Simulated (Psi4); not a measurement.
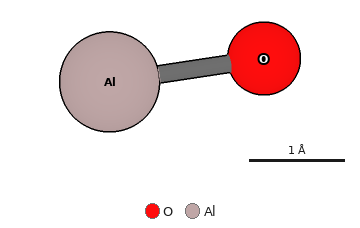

*The input geometry (ball-and-stick view, seen at a tilt). Sticks mark near contacts.*

Bond lengths as drawn: Al–O 1.68 Å.

Excited-state calculation of AlO

AlO (oxoaluminum), multiplicity 2, computed with TDDFT (BP86)/3-21G, UKS (Psi4 1.11).

The geometry was optimised with BP86/3-21G.

**What the program printed**
```
Psi4 1.11 release

   => Loading Basis Set <=

    Name: 3-21G
    Role: ORBITAL
    Keyword: BASIS

         ---------------------------------------------------------
                                   SCF
                              UKS Reference
                        1 Threads,   1525 MiB Core
         ---------------------------------------------------------

  ==> Geometry <==

    Molecular point group: c2v
    Full point group: C_inf_v

    Geometry (in Angstrom), charge = 0, multiplicity = 2:

       Center              X                  Y                   Z               Mass
    ------------   -----------------  -----------------  -----------------  -----------------
         O            0.000000000000     0.000000000000    -1.055817981864    15.994914619570
         AL           0.000000000000     0.000000000000     0.625899018136    26.981538530000

  Running in c2v symmetry.

  Rotational constants: A = ************  B =      0.59357  C =      0.59357 [cm^-1]
  Rotational constants: A = ************  B =  17794.80792  C =  17794.80792 [MHz]
  Nuclear repulsion =   32.725143356272191

  Charge       = 0
  Multiplicity = 2
  Electrons    = 21
  Nalpha       = 11
  Nbeta        = 10

  ==> Algorithm <==

  SCF Algorithm Type is DF.
  DIIS enabled.
  MOM disabled.
  Fractional occupation disabled.
  Guess Type is SAD.
  Energy threshold   = 1.00e-06
  Density threshold  = 1.00e-06
  Integral threshold = 1.00e-12

  ==> Primary Basis <==

  Basis Set: 3-21G
    Blend: 3-21G
    Number of shells: 12
    Number of basis functions: 22
    Number of Cartesian functions: 22
    Spherical Harmonics?: false
    Max angular momentum: 1

  ==> DFT Potential <==

   => LibXC <=

    Version 7.1.2

   => Composite Functional: BP86 <=

    BP86 GGA Exchange-Correlation Functional

    Deriv               =              1
    GGA                 =           TRUE
    Meta                =          FALSE

    Exchange Hybrid     =          FALSE
    MP2 Hybrid          =          FALSE

   => Exchange Functionals <=

    1.0000     XC_GGA_X_B88

   => Correlation Functionals <=

    1.0000     XC_GGA_C_P86

   => LibXC Density Thresholds  <==

    XC_GGA_C_P86:  1.00E-15
    XC_GGA_X_B88:  1.00E-15

   => Molecular Quadrature <=

    Radial Scheme          =       TREUTLER
    Pruning Scheme         =           NONE
    Nuclear Scheme         =       TREUTLER

    Blocking Scheme        =         OCTREE
    BS radius alpha        =              1
    Pruning alpha          =              1
    Radial Points          =             75
    Spherical Points       =            302
    Total Points           =          43196
    Total Blocks           =            399
    Max Points             =            255
    Max Functions          =             22
    Weights Tolerance      =       1.00E-15

   => Loading Basis Set <=

    Name: (3-21G AUX)
    Role: JKFIT
    Keyword: DF_BASIS_SCF

  ==> Integral Setup <==

  DFHelper Memory: AOs need 0.002 GiB; user supplied 1.094 GiB.
  SCF_SUBTYPE=INCORE selected. In-core MEM_DF algorithm will be used.
  Using in-core AOs.

  ==> MemDFJK: Density-Fitted J/K Matrices <==

    J tasked:                   Yes
    K tasked:                    No
    wK tasked:                   No
    Memory [MiB]:              1120
    Algorithm:                 Core
    Schwarz Cutoff:           1E-12
    Mask sparsity (%):       0.4132
    Fitting Condition:        1E-10

   => Auxiliary Basis Set <=

  Basis Set: (3-21G AUX)
    Blend: DEF2-UNIVERSAL-JKFIT
    Number of shells: 63
    Number of basis functions: 248
    Number of Cartesian functions: 248
    Spherical Harmonics?: false
    Max angular momentum: 4

  Cached 100.0% of DFT collocation blocks in 0.024 [GiB].

  Minimum eigenvalue in the overlap matrix is 1.2054081374E-01.
  Reciprocal condition number of the overlap matrix is 4.4302155477E-02.
    Using symmetric orthogonalization.

  ==> Pre-Iterations <==

  SCF Guess: Superposition of Atomic Densities via on-the-fly atomic UHF (no occupation information).

   -------------------------
    Irrep   Nso     Nmo
   -------------------------
     A1        12      12
     A2         0       0
     B1         5       5
     B2         5       5
   -------------------------
    Total      22      22
   -------------------------

  ==> Iterations <==

                           Total Energy        Delta E     RMS |[F,P]|

   @DF-UKS iter SAD:  -315.34884716956867   -3.15349e+02   0.00000e+00
   @DF-UKS iter   1:  -315.45678120585484   -1.07934e-01   6.62195e-02 DIIS/ADIIS
   @DF-UKS iter   2:  -308.36086284652623    7.09592e+00   1.66797e-01 ADIIS
   @DF-UKS iter   3:  -314.21655952627708   -5.85570e+00   1.26922e-01 ADIIS
   @DF-UKS iter   4:  -315.82714426492441   -1.61058e+00   2.57894e-02 DIIS/ADIIS
   @DF-UKS iter   5:  -315.87193118430207   -4.47869e-02   6.21656e-03 DIIS/ADIIS
   @DF-UKS iter   6:  -315.87388759557666   -1.95641e-03   4.51405e-03 DIIS/ADIIS
   @DF-UKS iter   7:  -315.87605976520621   -2.17217e-03   1.12967e-04 DIIS/ADIIS
   @DF-UKS iter   8:  -315.87606923516739   -9.46996e-06   5.62001e-05 DIIS
   @DF-UKS iter   9:  -315.87607081463875   -1.57947e-06   1.37528e-05 DIIS
   @DF-UKS iter  10:  -315.87607083410234   -1.94636e-08   6.18011e-06 DIIS
   @DF-UKS iter  11:  -315.87607083805534   -3.95301e-09   4.16539e-07 DIIS
  Energy and wave function converged.

  ==> Post-Iterations <==

   Electrons on quadrature grid:
      Nalpha   =   10.9999951803 ; deviation = -4.820e-06
      Nbeta    =    9.9999947474 ; deviation = -5.253e-06
      Ntotal   =   20.9999899277 ; deviation = -1.007e-05

   @Spin Contamination Metric:   2.953409412E-03
   @S^2 Expected:                7.500000000E-01
   @S^2 Observed:                7.529534094E-01
   @S   Expected:                5.000000000E-01
   @S   Observed:                5.000000000E-01

    Orbital Energies [Eh]
    ---------------------

    Alpha Occupied:

       1A1   -55.050074     2A1   -18.672699     3A1    -3.934968
       1B1    -2.535269     1B2    -2.535269     4A1    -2.534840
       5A1    -0.813502     6A1    -0.328733     2B1    -0.241630
       2B2    -0.241630     7A1    -0.238481

    Alpha Virtual:

       3B1    -0.068800     3B2    -0.068800     8A1     0.029825
       9A1     0.147445     4B2     0.195907     4B1     0.195907
      10A1     0.316076     5B1     1.388768     5B2     1.388768
      11A1     1.514094    12A1     2.465552

    Beta Occupied:

       1A1   -55.048378     2A1   -18.664873     3A1    -3.932659
       1B1    -2.533432     1B2    -2.533432     4A1    -2.530499
       5A1    -0.794029     6A1    -0.295629     2B1    -0.233019
       2B2    -0.233019

    Beta Virtual:

       7A1    -0.193575     3B1    -0.053320     3B2    -0.053320
       8A1     0.042792     9A1     0.171418     4B2     0.206607
       4B1     0.206607    10A1     0.333830     5B1     1.396288
       5B2     1.396288    11A1     1.555851    12A1     2.485494

    Final Occupation by Irrep:
             A1    A2    B1    B2
    DOCC [     6,    0,    2,    2 ]
    SOCC [     1,    0,    0,    0 ]
    NA   [     7,    0,    2,    2 ]
    NB   [     6,    0,    2,    2 ]

  @DF-UKS Final Energy:  -315.87607083805534

   => Energetics <=

    Nuclear Repulsion Energy =             32.7251433562721914
    One-Electron Energy =                -503.9435713649822901
    Two-Electron Energy =                 182.4565214012814636
    DFT Exchange-Correlation Energy =     -27.1141642306267237
    Empirical Dispersion Energy =           0.0000000000000000
    VV10 Nonlocal Energy =                  0.0000000000000000
    Total Energy =                       -315.8760708380553410

  UHF NO Occupations:
  HONO-2 :    2 B1 1.9999292
  HONO-1 :    6 A1 1.9986741
  HONO-0 :    7 A1 1.0000000
  LUNO+0 :    8 A1 0.0013259
  LUNO+1 :    3 B1 0.0000708
  LUNO+2 :    3 B2 0.0000708
  LUNO+3 :    9 A1 0.0000097

Computation Completed

Properties will be evaluated at   0.000000,   0.000000,   0.000000 [a0]

Properties computed using the SCF density matrix

 Multipole Moments:

 ------------------------------------------------------------------------------------
     Multipole            Electronic (a.u.)      Nuclear  (a.u.)        Total (a.u.)
 ------------------------------------------------------------------------------------

 L = 1.  Multiply by 2.5417464519 to convert [e a0] to [Debye]
 Dipole X            :          0.0000000            0.0000000            0.0000000
 Dipole Y            :          0.0000000            0.0000000            0.0000000
 Dipole Z            :          1.6189361           -0.5855441            1.0333919
 Magnitude           :                                                    1.0333919

 ------------------------------------------------------------------------------------

	total time  =          2 seconds =       0.03 minutes

******************************************************************************************
**********                               WARNING                                **********
**********       The names of excited state variables changed between 1.5       **********
**********     and 1.6. For a quick solution, remove the symmetry specifier     **********
**********   from the variable name. For full details, see 'Notes on Psivars'   **********
**********                        in the documentation.                         **********
******************************************************************************************

         ---------------------------------------------------------
                         TDSCF excitation energies
         ---------------------------------------------------------

  ==> Options <==

     Residual threshold  : 1.0000e-04
     Initial guess       : denominators
     Reference           : UHF
     Solver type         : RPA (Hamiltonian)

  ==> Requested Excitations <==

      2 singlet states with A1 symmetry
      2 singlet states with A2 symmetry
      1 singlet states with B1 symmetry
      1 singlet states with B2 symmetry

  ==> Seeking the lowest 2 singlet states with A1 symmetry

                        Generalized Hamiltonian Solver

  ==> Options <==

    Max number of iterations        = 60
    Eigenvector tolerance           = 1.0000e-04
    Max number of expansion vectors = 400

  => Iterations <=
                              Max[D[value]]     Max[|R|]   # vectors
  HamiltonianSolver iter   1:   1.41784e-01  7.23437e-02      8
  HamiltonianSolver iter   2:   3.41038e-03  1.90678e-02     10
  HamiltonianSolver iter   3:   8.31663e-05  3.08634e-03     14
  HamiltonianSolver iter   4:   1.35990e-06  3.66229e-04     18
  HamiltonianSolver iter   5:   1.30373e-08  6.08211e-05     22      Converged

  ==> Seeking the lowest 2 singlet states with A2 symmetry

                        Generalized Hamiltonian Solver

  ==> Options <==

    Max number of iterations        = 60
    Eigenvector tolerance           = 1.0000e-04
    Max number of expansion vectors = 400

  => Iterations <=
                              Max[D[value]]     Max[|R|]   # vectors
  HamiltonianSolver iter   1:   1.72830e-01  3.21724e-02      8
  HamiltonianSolver iter   2:   3.47134e-04  3.11434e-04      9
  HamiltonianSolver iter   3:   1.01767e-08  4.68520e-07     11      Converged

  ==> Seeking the lowest 1 singlet states with B1 symmetry

                        Generalized Hamiltonian Solver

  ==> Options <==

    Max number of iterations        = 60
    Eigenvector tolerance           = 1.0000e-04
    Max number of expansion vectors = 200

  => Iterations <=
                              Max[D[value]]     Max[|R|]   # vectors
  HamiltonianSolver iter   1:   3.53623e-02  2.92087e-02      4
  HamiltonianSolver iter   2:   6.87447e-04  4.76754e-03      5
  HamiltonianSolver iter   3:   9.20539e-06  6.65319e-04      7
  HamiltonianSolver iter   4:   9.15450e-08  4.81760e-05      9      Converged

  ==> Seeking the lowest 1 singlet states with B2 symmetry

                        Generalized Hamiltonian Solver

  ==> Options <==

    Max number of iterations        = 60
    Eigenvector tolerance           = 1.0000e-04
    Max number of expansion vectors = 200

  => Iterations <=
                              Max[D[value]]     Max[|R|]   # vectors
  HamiltonianSolver iter   1:   3.53623e-02  2.92087e-02      4
  HamiltonianSolver iter   2:   6.87447e-04  4.76754e-03      5
  HamiltonianSolver iter   3:   9.20539e-06  6.65319e-04      7
  HamiltonianSolver iter   4:   9.15450e-08  4.81760e-05      9      Converged

******************************************************************************************
**********                               WARNING                                **********
**********  Length-gauge rotatory strengths are **NOT** gauge-origin invariant  **********
******************************************************************************************

                                    Excitation Energy         Total Energy        Oscillator Strength             Rotatory Strength
     #   Sym: GS->ES (Trans)        au              eV              au          au (length)    au (velocity)    au (length)    au (velocity)
    ---- -------------------- --------------- --------------- --------------- --------------- --------------- --------------- ---------------
     1      A1->B2 (1 B2)      0.03467         0.94330        -315.84141       0.0041          0.0317          0.0000         -0.0000
     2      A1->B1 (1 B1)      0.03467         0.94330        -315.84141       0.0041          0.0317          0.0000         -0.0000
     3      A1->A1 (1 A1)      0.10398         2.82939        -315.77209       0.0288          0.0750          0.0000         -0.0000
     4      A1->A1 (1 A1)      0.14021         3.81533        -315.73586       0.0031          0.0099          0.0000         -0.0000
     5      A1->A2 (1 A2)      0.15187         4.13261        -315.72420       0.0000          0.0000          0.0000         -0.0000
     6      A1->A2 (1 A2)      0.17283         4.70294        -315.70324       0.0000          0.0000          0.0000         -0.0000

Contributing excitations and de-excitations
Only contributions with abs(coeff) > 1.00e-01 will be printed:

Excited State    1 (1 B2):   0.03467 au   1314.37 nm f = 0.0041
Alpha orbitals:
  Sums of squares: Xssq =  6.326033e-03; Yssq =  3.752413e-03; Xssq - Yssq =  2.573620e-03
Beta orbitals:
  Sums of squares: Xssq =  1.001896e+00; Yssq =  4.469514e-03; Xssq - Yssq =  9.974264e-01
      2b2 (b) ->   7a1 (b)    1.000690 (100.138%)

Excited State    2 (1 B1):   0.03467 au   1314.37 nm f = 0.0041
Alpha orbitals:
  Sums of squares: Xssq =  6.326033e-03; Yssq =  3.752413e-03; Xssq - Yssq =  2.573620e-03
Beta orbitals:
  Sums of squares: Xssq =  1.001896e+00; Yssq =  4.469514e-03; Xssq - Yssq =  9.974264e-01
      2b1 (b) ->   7a1 (b)    1.000690 (100.138%)

Excited State    3 (1 A1):   0.10398 au   438.20 nm f = 0.0288
Alpha orbitals:
  Sums of squares: Xssq =  2.249132e-01; Yssq =  1.626231e-02; Xssq - Yssq =  2.086509e-01
      2b1 (a) ->   3b1 (a)   -0.328261 (10.776%)
      2b2 (a) ->   3b2 (a)   -0.328261 (10.776%)
Beta orbitals:
  Sums of squares: Xssq =  7.916895e-01; Yssq =  3.403745e-04; Xssq - Yssq =  7.913491e-01
      6a1 (b) ->   7a1 (b)    0.888947 (79.023%)

Excited State    4 (1 A1):   0.14021 au   324.96 nm f = 0.0031
Alpha orbitals:
  Sums of squares: Xssq =  3.516742e-01; Yssq =  4.384245e-03; Xssq - Yssq =  3.472900e-01
      2b1 (a) ->   3b1 (a)    0.417567 (17.436%)
      2b2 (a) ->   3b2 (a)    0.417567 (17.436%)
Beta orbitals:
  Sums of squares: Xssq =  6.642682e-01; Yssq =  1.155819e-02; Xssq - Yssq =  6.527100e-01
      6a1 (b) ->   7a1 (b)    0.324900 (10.556%)
      2b1 (b) ->   3b1 (b)   -0.527854 (27.863%)
      2b2 (b) ->   3b2 (b)   -0.527854 (27.863%)

Excited State    5 (1 A2):   0.15187 au   300.01 nm f = 0.0000
Alpha orbitals:
  Sums of squares: Xssq =  5.706469e-01; Yssq =  2.449059e-03; Xssq - Yssq =  5.681979e-01
      2b1 (a) ->   3b2 (a)    0.534074 (28.524%)
      2b2 (a) ->   3b1 (a)    0.534074 (28.524%)
Beta orbitals:
  Sums of squares: Xssq =  4.349458e-01; Yssq =  3.143707e-03; Xssq - Yssq =  4.318021e-01
      2b1 (b) ->   3b2 (b)   -0.466229 (21.737%)
      2b2 (b) ->   3b1 (b)   -0.466229 (21.737%)

Excited State    6 (1 A2):   0.17283 au   263.63 nm f = 0.0000
Alpha orbitals:
  Sums of squares: Xssq =  1.000000e+00; Yssq =  9.998277e-23; Xssq - Yssq =  1.000000e+00
      2b1 (a) ->   3b2 (a)    0.707107 (50.000%)
      2b2 (a) ->   3b1 (a)   -0.707107 (50.000%)
Beta orbitals:
  Sums of squares: Xssq =  4.593843e-20; Yssq =  1.826248e-23; Xssq - Yssq =  4.592017e-20

******************************************************************************************
**********                               WARNING                                **********
**********       The names of excited state variables changed between 1.5       **********
**********     and 1.6. For a quick solution, remove the symmetry specifier     **********
**********   from the variable name. For full details, see 'Notes on Psivars'   **********
**********                        in the documentation.                         **********
******************************************************************************************

    Psi4 run time: 0:00:04.54
```

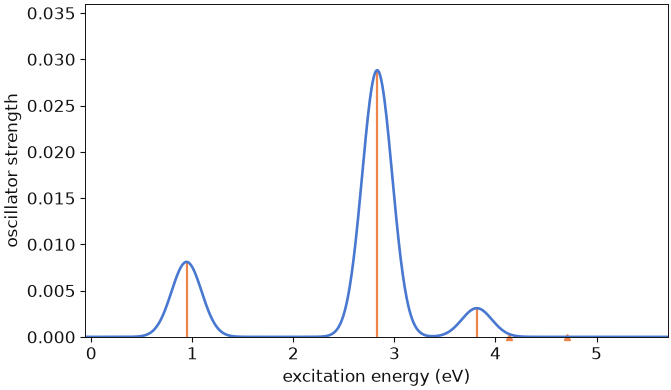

*Computed excitations as sticks (degenerate states added up, dark ones marked on the axis), with a Gaussian envelope of 0.35 eV full width at half maximum, scaled to the tallest.*

Of the 6 states the lowest lies at 0.94 eV (f = 0.004); the strongest line is at 2.83 eV, or 438 nm (f = 0.029).

The run was set up as follows.

**Input (input.dat)**
```python
memory 1.6 GB

molecule geom {
  0 2
  O      0.000000     0.000000    -0.070107
  Al     0.000000     0.000000     1.611610
}

set globals {
  basis 3-21G
  reference uks
  save_jk true
}

from psi4.driver.procrouting.response.scf_response import tdscf_excitations
result, w = energy('bp86', return_wfn=True)
states = tdscf_excitations(w, states=6, tda=False)
```

Launched with:
```bash
psi4 -n 1 input.dat output.dat
```

**Summary**

| quantity | value |
| --- | --- |
| outcome | converged |
| total energy | −315.876071 hartree |
| basis functions | 22 |
| ⟨S²⟩ | 0.753 |
| dipole moment | 2.63 D |
| lowest excitation | 0.94 eV |
| hardware | 1 thread of Intel Xeon @ 2.60GHz (Ice Lake), 24 GiB of memory available, shared host |
| wall time | 6 s |
| peak memory | 0.22 GiB |
